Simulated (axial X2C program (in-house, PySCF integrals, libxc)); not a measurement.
## McC⁻: relativistic diatomic calculation

McC⁻, single determinant with M_S = 1 and |Λ| = 2 (not the lowest found). Computed at this level: PBE0, spin-free X2C-1e, Mc dyall-acv3z, C dyall-av3z (cores contracted) (axial X2C program (in-house, PySCF integrals, libxc)).

**Input file**
```
{"zs": [115, 6], "q": -1, "bas": ["dyall-acv3z", "dyall-av3z"], "levels": ["PBE0", "HF", "BLYP"], "cc": true, "r0": 2.29, "thr": -1.0, "nmax": 90, "npts": 10, "nst": 2, "ntry": 6}
```

The line is the task of a batch: nuclear charges, charge, bases, the levels to run, a first guess of the distance and further settings. This report covers PBE0 without spin-orbit coupling. The log is that of the reference distance 2.2 Å, started from orbitals converged before.

Hardware: 1 thread of Arm Neoverse N1, 16 GiB of memory available, shared host.

Launched within a batch (the task file carries these settings):
```bash
python <driver script> task.json out
```

**Log**
```
spin-free X2C-1e  PBE0
basis functions 256  fitting functions 1272  grid points 5080
iter        total energy     max residual
   1     -50607.242481120     9.76e-06
   2     -50607.242481131     7.39e-06
   3     -50607.242481134     7.15e-06
   4     -50607.242481136     1.16e-05
converged
one-electron -68178.07952148  Coulomb 18169.55909580  exact exchange -186.95709272  xc functional -577.73417889  nuclear repulsion 165.96921615
```

**The points of the curve**

```
R (Å)    E (hartree)  dipole (D; origin at the first atom, positive when the second is positive)  highest filled (eV)  lowest empty (eV)
1.914  −50607.195174                                                                       −3.61                 1.08               0.64
2.002  −50607.218865                                                                       −4.16                 0.99               0.87
2.068  −50607.230481                                                                       −4.49                 0.90               1.00
2.134  −50607.238063                                                                       −4.76                 0.81               1.10
2.200  −50607.242481                                                                       −4.98                 0.70               1.18
2.277  −50607.244556                                                                       −5.19                 0.58               1.24
2.354  −50607.244136                                                                       −5.36                 0.47               1.28
2.453  −50607.241002                                                                       −5.54                 0.32               1.31
2.574  −50607.234664                                                                       −5.74                 0.17               1.31
```

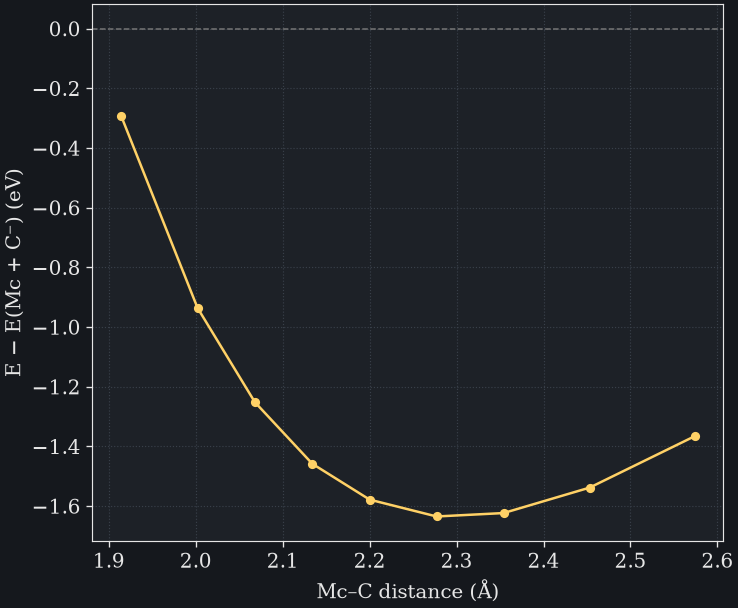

Figure 1. Energy at 9 bond lengths, for one set of occupations held fixed; the line joins the points. A polynomial of degree 6 through 8 points gives rₑ = 2.300 Å, ωₑ = 495.1 cm⁻¹, ωₑxₑ = 2.6 cm⁻¹ and Bₑ = 0.2766 cm⁻¹. The minimum lies 1.64 eV below Mc + C⁻, each computed as one determinant at the same level.

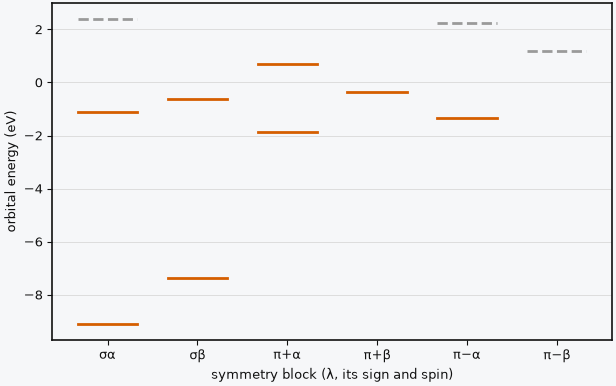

Figure 2. Orbital energies near the frontier at 2.20 Å, filled (solid) and empty (dashed); a label such as π−α means λ = −1 and α spin. The highest filled orbital (π+α; 48 % Mc p, 30 % C p) lies at 0.70 eV, the lowest empty one (π−β; 67 % Mc p, 27 % C p) at 1.18 eV. A filled level above zero is held only by the finite basis .

**Results in brief**

- outcome: converged; a filled level lies above zero
- bond length rₑ: 2.300 Å
- ωₑ: 495.1 cm⁻¹
- energy at the minimum: −50607.24466 hartree
- depth below the fragments: 1.64 eV
- largest ⟨S²⟩ along the curve: 2.03
- wall time: 20 s
- peak memory: 0.77 GiB

**Remarks**

The highest filled level (PBE0, up to 1.08 eV) lies above zero. That is common for anions, where the functional's self-interaction leaves the outer electrons unbound; only the finite basis holds them, so such levels depend on it. Caveats: 9 of the 10 points asked for were kept; at some distances an empty level lies below a filled one, since the occupations are held fixed.
